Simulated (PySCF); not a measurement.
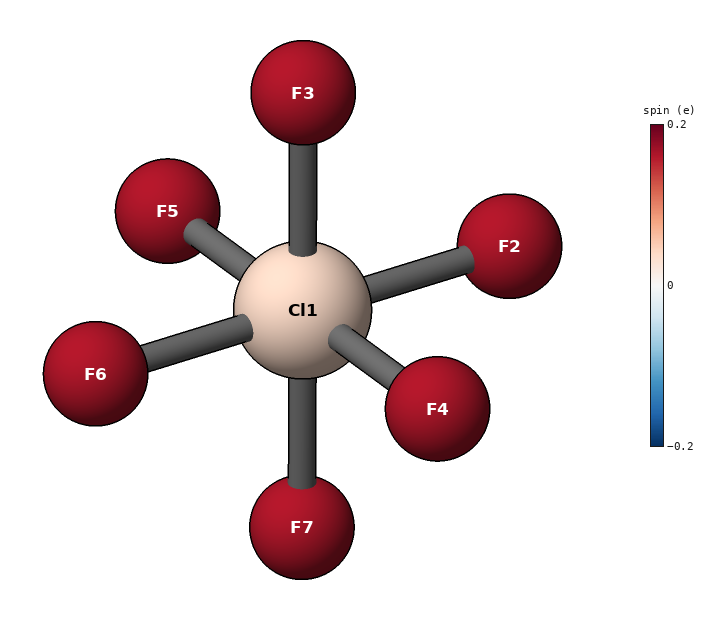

Atoms are coloured by their Mulliken spin populations. Charge 0, doublet. Computed geometry: B3LYP/def2-SVP optimisation. Method: UKS-based B3LYP, Cl def2-SVP, F def2-SVP; non-relativistic; density fitting (PySCF 2.14.0).

List the Mulliken spin populations.

```
atom  value (e)
 Cl1       0.04
  F2       0.16
  F3       0.16
  F4       0.16
  F5       0.16
  F6       0.16
  F7       0.16
```

Mulliken values depend strongly on the basis set.

Cost: the PySCF run behind this (7 atoms in its input) needed 74 s (wall time) on 4 threads of Intel Xeon Platinum 8259CL (Skylake/Cascade Lake). The host was shared with other jobs.
